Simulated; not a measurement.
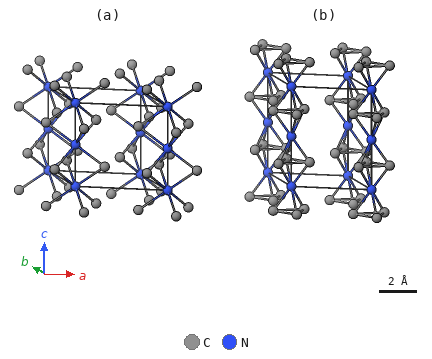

The structure of crystalline C₃N (a generated structure, set up in P6_3/mcm) (coarse preliminary run) before (left) and after (right) a relaxation, at one scale.

The picture is a ball-and-stick view of the cell of the calculation, seen slightly off an axis.

Theory: DFT PBE, scalar-relativistic, plane waves, PAW. (plane-wave cutoff 420 eV; k-point mesh 6 × 6 × 4; occupations gaussian; smearing width 0.1 eV; no spin polarisation; cell and atoms relaxed; force threshold 0.04 eV/Å; at most 70 steps)

Q: Summarise the run.

A: The energy falls by 1027 meV per atom in 14 accepted moves (17 points after the start). The largest force component goes from 2.2 to 0.005 eV/Å. Pressure: −23.21 GPa at the start and 0.08 GPa at the end. The line search rejected the trial step at point 8 of the run, counted from 0. The SCF was repeated twice at an unchanged geometry on a basis and grid sized afresh for the cell, which shifted the energy by 10.5 meV per atom at most. The largest moves relative to the cell, 0.40 Å, are those of C atoms. N stays in place. Cell: a = b 5.150 → 4.470 Å (−13.2 %), c 4.611 → 5.513 Å (+19.6 %). Volume −9.9 %. Among the contacts that change: C–C 2.834 → 1.763 Å, C–N 2.001 → 1.713 Å. The space group stays P6_3/mcm (No. 193).

Timing: a run of the PBE cell relaxation behind this (8 atoms in its input) needed 32 s (wall time) on one thread of AMD EPYC 9R45 (Zen 5), with a peak memory of 0.43 GiB. Launch command: `dft run input.yaml --threads 1 --pin off --max-ram 2560MiB --backend cpu --events-out ev --progress --plain --runs-dir out`. The host was shared with other jobs. The program was a development build.
